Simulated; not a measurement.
# Sc₂C: zone-centre modes as displacements

A single layer of Sc₂C with a hexagonal cell, 2.4 Å from its lowest to its highest nuclei. The arrows show how the atoms move in two of the vibrations at the zone centre; half a period later all arrows turn round. Modes computed with PBEsol by linear response (a plane-wave cutoff of 420 eV and 18 × 18 × 1 k-points).

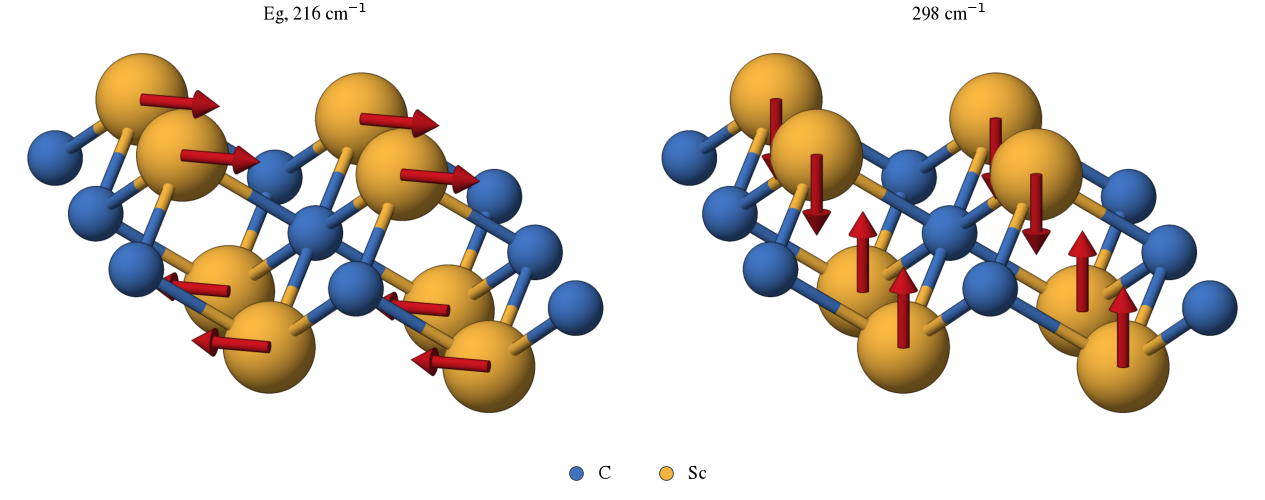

- The Eg mode at 216 cm⁻¹ is twofold, so the motion can also point elsewhere; in it only Sc atoms move.
- The mode at 298 cm⁻¹: the C atom stays at rest and the Sc atoms move.

The run (DFPT phonons, PBEsol, Sc2C, 3 atoms, k-mesh 18×18×1, cutoff 420 eV) took 51 s on 8 threads of Arm Neoverse V2, shared host.
